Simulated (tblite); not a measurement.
## C₄H₃N (charge +1): frequency calculation

The run: frequency calculation of C₄H₃N, charge +1, multiplicity 2, SMILES [CH2][C+]=CC#N. Method and program: GFN2-xTB harmonic vibrations, gas phase (tblite 0.8.0).

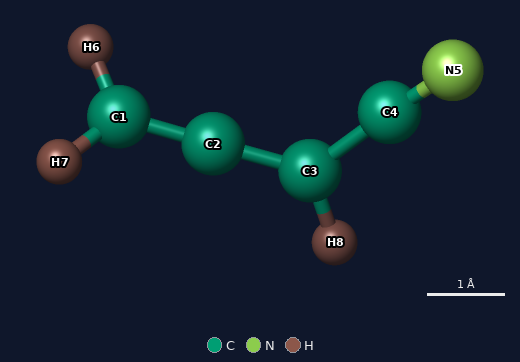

The input geometry (ball-and-stick view, seen at a tilt; atoms are numbered from 1 in the order of the input). Bond lengths as drawn: C–C 1.29 to 1.41 Å, C–H 1.09 Å and C–N 1.14 Å.

### Input file
```
{"job": {"kind": "ir", "xc": "GFN2-xTB", "basis": "xTB"}, "charge": 1, "multiplicity": 2}
C     -1.588663    -0.820479     0.019244
C     -0.425550    -0.326279     0.257488
C      0.774909     0.173760     0.482670
C      1.159305     1.475221     0.114662
N      1.428978     2.571982    -0.063451
H     -1.996485    -0.938809    -0.983271
H     -2.260105    -1.171049     0.801342
H      1.547009    -0.392566     1.007971
```

The first line tells a small driver script what to run in tblite; the rest is the geometry in Å.

Hardware: 1 CPU thread, shared host.

Command:
```bash
OMP_NUM_THREADS=1 python <driver script> task.json out
```

### The program's output
```
mode    cm-1     km/mol
  1     133.0      4.94
  2     278.8     14.24
  3     330.1     26.89
  4     358.9      9.58
  5     517.4      1.40
  6     569.3     13.99
  7     748.3     69.11
  8     772.8     43.41
  9     842.7     77.02
 10     930.1     24.67
 11    1022.4     19.17
 12    1157.3    267.23
 13    1327.5      6.31
 14    1779.2    197.74
 15    2321.8     58.18
 16    2930.9    168.75
 17    2950.8    136.31
 18    2972.6    290.05
ZPE 131.254  H(298)-E 148.015  G(298)-E 56.140 kJ/mol  S 308.15 J/(mol K)
```

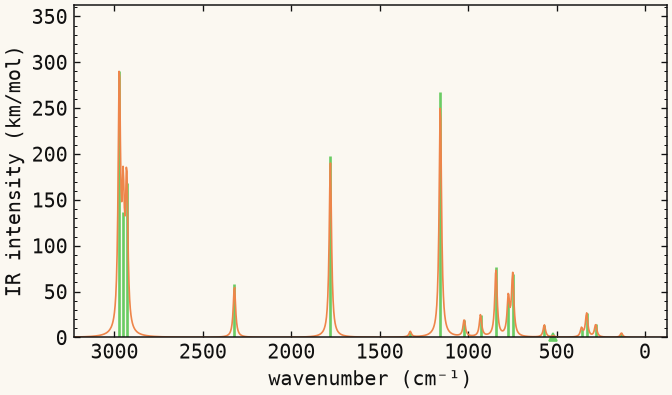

Harmonic infrared spectrum, unscaled: sticks (degenerate modes added up, dark ones marked on the axis) with a Lorentzian envelope of 16 cm⁻¹ full width, scaled to the tallest stick. 18 modes from 133 to 2973 cm⁻¹, none imaginary. The strongest line is at 2973 cm⁻¹ (290 km/mol).

### Results in brief

| quantity | value |
| --- | --- |
| outcome | converged |
| total energy | −336.3970 eV |
| zero-point energy | 31.3700 kcal/mol |
| peak memory | 0.45 GiB |

Timing: the GFN2-xTB harmonic vibrations run behind this (8 atoms in its input) took 0.17 s of wall time on one thread of Intel Xeon Platinum 8488C. The machine was shared, so the time is rough.
